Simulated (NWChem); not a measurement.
# Energy and gradient calculation of CO2 (part 1 of 3)

System: CO2, SMILES O=C=O.
Method: B3LYP/6-31G*, RKS (NWChem 7.3.0).

The geometry comes from this level: PBE0-D4/def2-TZVP.

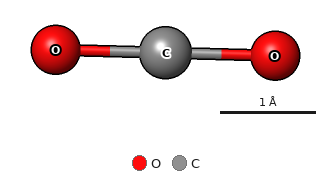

The structure as given in the input (ball-and-stick view, seen at a tilt).

**Key numbers**

- outcome: converged
- total energy: −188.580297 hartree
- basis functions: 45
- largest force: 1.433 eV/Å
- HOMO: −10.08 eV
- LUMO: 1.05 eV
- dipole moment: 0.00 D
- hardware: 1 thread of Intel Xeon @ 2.50GHz (Skylake/Cascade Lake), 12 GiB of memory available, shared host
- wall time: 9.6 s
- peak memory: 0.12 GiB

**Input file**
```
start calc
title "CO2"
memory 2200 mb
geometry units angstrom noautosym nocenter noautoz
  load format xyz calc.xyz
end
basis cartesian
  * library 6-31G*
end
dft
  xc b3lyp
  grid xfine
  convergence energy 1e-08
  maxiter 100
  mulliken
end
task dft gradient
```

**File calc.xyz**
```
3
CO2
O      0.371620    -1.091900     0.088230
C      0.000120     0.000050     0.000070
O     -0.371750     1.091850    -0.088290
```

Command:
```bash
nwchem calc.nw > calc.out
```

**What the program printed**
```
Northwest Computational Chemistry Package (NWChem) 7.3.0
             --------------------------------------------------------

           Job information
           ---------------

    nwchem branch   = 7.3.0
    use scalapack   = T
    input           = calc.nw
    prefix          = calc.
    data base       = ./calc.db
    status          = startup
    nproc           =        1

           Memory information
           ------------------

    heap     =     72089594 doubles =      550.0 Mbytes
    stack    =     72089599 doubles =      550.0 Mbytes
    global   =    144179200 doubles =     1100.0 Mbytes (distinct from heap & stack)
    total    =    288358393 doubles =     2200.0 Mbytes
    verify   = yes
    hardfail = no

           Directory information
           ---------------------

  0 permanent = .
  0 scratch   = .

                                NWChem Input Module
                                -------------------

                                        CO2
                                        ---

 Scaling coordinates for geometry "geometry" by  1.889725989
 (inverse scale =  0.529177249)

                             Geometry "geometry" -> ""
                             -------------------------

 Output coordinates in angstroms (scale by  1.889725989 to convert to a.u.)

  No.       Tag          Charge          X              Y              Z
 ---- ---------------- ---------- -------------- -------------- --------------
    1 O                    8.0000     0.37162000    -1.09190000     0.08823000
    2 C                    6.0000     0.00012000     0.00005000     0.00007000
    3 O                    8.0000    -0.37175000     1.09185000    -0.08829000

      Atomic Mass
      -----------

      O                 15.994910
      C                 12.000000

 Effective nuclear repulsion energy (a.u.)      58.5547160906

            Nuclear Dipole moment (a.u.)
            ----------------------------
        X                 Y               Z
 ---------------- ---------------- ----------------
    -0.0006047123    -0.0001889726    -0.0001133836

            XYZ format geometry
            -------------------
     3
 geometry
 O                     0.37162000    -1.09190000     0.08823000
 C                     0.00012000     0.00005000     0.00007000
 O                    -0.37175000     1.09185000    -0.08829000

 ==============================================================================
                                internuclear distances
 ------------------------------------------------------------------------------
       center one      |      center two      | atomic units |  angstroms
 ------------------------------------------------------------------------------
    2 C                |   1 O                |     2.18600  |     1.15678
    3 O                |   2 C                |     2.18598  |     1.15677
 ------------------------------------------------------------------------------
                         number of included internuclear distances:          2
 ==============================================================================

 ==============================================================================
                                 internuclear angles
 ------------------------------------------------------------------------------
        center 1       |       center 2       |       center 3       |  degrees
 ------------------------------------------------------------------------------
    1 O                |   2 C                |   3 O                |   179.98
 ------------------------------------------------------------------------------
                            number of included internuclear angles:          1
 ==============================================================================

 Summary of "ao basis" -> "" (cartesian)
 ------------------------------------------------------------------------------
       Tag                 Description            Shells   Functions and Types
 ---------------- ------------------------------  ------  ---------------------
 *                           6-31G*                   on all atoms

                                 NWChem DFT Module
                                 -----------------

                                        CO2

                      Basis "ao basis" -> "ao basis" (cartesian)
                      -----
  [basis functions not shown]

 Summary of "ao basis" -> "ao basis" (cartesian)
 ------------------------------------------------------------------------------
       Tag                 Description            Shells   Functions and Types
 ---------------- ------------------------------  ------  ---------------------
 O                           6-31G*                  6       15   3s2p1d
 C                           6-31G*                  6       15   3s2p1d

 Summary of "ao basis" -> "ao basis" (cartesian)
 ------------------------------------------------------------------------------
       Tag                 Description            Shells   Functions and Types
 ---------------- ------------------------------  ------  ---------------------
 O                           6-31G*                  6       15   3s2p1d
 C                           6-31G*                  6       15   3s2p1d

  Caching 1-el integrals
  itol2e modified to match energy
  convergence criterion.
  tol_rho modified to match energy
  convergence criterion.

            General Information
            -------------------
          SCF calculation type: DFT
          Wavefunction type:  closed shell.
          No. of atoms     :     3
          No. of electrons :    22
           Alpha electrons :    11
            Beta electrons :    11
          Charge           :     0
          Spin multiplicity:     1
          Use of symmetry is: off; symmetry adaption is: off
          Maximum number of iterations: 100
          AO basis - number of functions:    45
                     number of shells:    18
          Convergence on energy requested:  1.00D-08
          Convergence on density requested:  1.00D-05
          Convergence on gradient requested:  5.00D-04

              XC Information
              --------------
                         B3LYP Method XC Potential
                     Hartree-Fock (Exact) Exchange  0.200
                        Slater Exchange Functional  0.800 local
                    Becke 1988 Exchange Functional  0.720 non-local
              Lee-Yang-Parr Correlation Functional  0.810
                  VWN I RPA Correlation Functional  0.190 local

             Grid Information
             ----------------
          Grid used for XC integration:  xfine
          Radial quadrature: Mura-Knowles
          Angular quadrature: Lebedev.
          Tag              B.-S. Rad. Rad. Pts. Rad. Cut. Ang. Pts.
          ---              ---------- --------- --------- ---------
          O                   0.60      100           7.0      1454
          C                   0.70      100           6.0      1454
          Grid pruning is: on
          Number of quadrature shells:   300
          Spatial weights used:  Erf1

          Convergence Information
          -----------------------
          Convergence aids based upon iterative change in
          total energy or number of iterations.
          Levelshifting, if invoked, occurs when the
          HOMO/LUMO gap drops below (HL_TOL):  1.00D-02
          DIIS, if invoked, will attempt to extrapolate
          using up to (NFOCK): 10 stored Fock matrices.

                    Damping( 0%)  Levelshifting(0.5)       DIIS
                  --------------- ------------------- ---------------
          dE  on:    start            ASAP                start
          dE off:    2 iters        100 iters           100 iters

      Screening Tolerance Information
      -------------------------------
          Density screening/tol_rho:  1.00D-11
          AO Gaussian exp screening on grid/accAOfunc:  18
          CD Gaussian exp screening on grid/accCDfunc:  20
          XC Gaussian exp screening on grid/accXCfunc:  20
          Schwarz screening/accCoul:  1.00D-09

      Superposition of Atomic Density Guess
      -------------------------------------

 Sum of atomic energies:        -187.16895861

      Non-variational initial energy
      ------------------------------

 Total energy =    -188.271192
 1-e energy   =    -372.358246
 2-e energy   =     125.532338
 HOMO         =      -0.470047
 LUMO         =       0.135755

   Time after variat. SCF:      0.2

     ---------------------------------------------
      Total Density - Mulliken Population Analysis
     ---------------------------------------------

    Atom       Charge   Shell Charges
 -----------   ------   -------------------------------------------------------
    1 O    8     8.67   2.00  0.95  3.00  0.90  1.79  0.03
    2 C    6     4.67   2.00  0.68  1.37  0.22  0.32  0.08
    3 O    8     8.67   2.00  0.95  3.00  0.90  1.79  0.03
   Time prior to 1st pass:      0.2

 Grid_pts file          = ./calc.gridpts.0
 Record size in doubles =  12289        No. of grid_pts per rec  =   3070
 Max. records in memory =    158        Max. recs in file   = *********

           Memory utilization after 1st SCF pass:
           Heap Space remaining (MW):       36.59            36591402
          Stack Space remaining (MW):       72.09            72089220

   convergence    iter        energy       DeltaE   RMS-Dens  Diis-err    time
 ---------------- ----- ----------------- --------- --------- ---------  ------
 d= 0,ls=0.0,diis     1   -188.4604435244 -2.47D+02  2.60D-02  1.12D+00     1.3
 d= 0,ls=0.0,diis     2   -188.3135730187  1.47D-01  1.59D-02  2.95D+00     2.1
 d= 0,ls=0.0,diis     3   -188.5781320468 -2.65D-01  2.50D-03  2.48D-02     3.0
 d= 0,ls=0.0,diis     4   -188.5800332047 -1.90D-03  6.96D-04  2.86D-03     3.9
 d= 0,ls=0.0,diis     5   -188.5802962643 -2.63D-04  4.07D-05  5.68D-06     4.9
 d= 0,ls=0.0,diis     6   -188.5802967905 -5.26D-07  6.49D-06  1.62D-07     5.9
 d= 0,ls=0.0,diis     7   -188.5802967966 -6.03D-09  3.12D-06  9.00D-08     6.9

         Total DFT energy =     -188.580296796565
      One electron energy =     -373.182454842273
           Coulomb energy =      148.605354973533
    Exchange-Corr. energy =      -22.557913018412
 Nuclear repulsion energy =       58.554716090587

 Numeric. integr. density =       21.999999989939

     Total iterative time =      6.7s

                       DFT Final Molecular Orbital Analysis
                       ------------------------------------

 Vector    1  Occ=2.000000D+00  E=-1.923387D+01
              MO Center= -2.5D-01,  7.4D-01, -6.0D-02, r^2= 7.4D-01
   Bfn.  Coefficient  Atom+Function         Bfn.  Coefficient  Atom+Function
  ----- ------------  ---------------      ----- ------------  ---------------
    31      0.909018  3 O  s                  1      0.399130  1 O  s

 Vector    2  Occ=2.000000D+00  E=-1.923386D+01
              MO Center=  2.5D-01, -7.4D-01,  6.0D-02, r^2= 7.4D-01
   Bfn.  Coefficient  Atom+Function         Bfn.  Coefficient  Atom+Function
  ----- ------------  ---------------      ----- ------------  ---------------
     1      0.908891  1 O  s                 31     -0.398841  3 O  s

 Vector    3  Occ=2.000000D+00  E=-1.038075D+01
              MO Center=  1.2D-04,  5.0D-05,  7.0D-05, r^2= 2.8D-02
   Bfn.  Coefficient  Atom+Function         Bfn.  Coefficient  Atom+Function
  ----- ------------  ---------------      ----- ------------  ---------------
    16      0.992780  2 C  s                 17      0.049980  2 C  s

 Vector    4  Occ=2.000000D+00  E=-1.166744D+00
              MO Center= -7.2D-05,  1.6D-04, -1.7D-05, r^2= 1.1D+00
   Bfn.  Coefficient  Atom+Function         Bfn.  Coefficient  Atom+Function
  ----- ------------  ---------------      ----- ------------  ---------------
    17      0.303815  2 C  s                  2      0.289825  1 O  s
    32      0.289895  3 O  s                  6      0.264359  1 O  s
    36      0.264413  3 O  s                 16     -0.159347  2 C  s
     1     -0.134745  1 O  s                 31     -0.134776  3 O  s
     4      0.120417  1 O  py                34     -0.120432  3 O  py
```
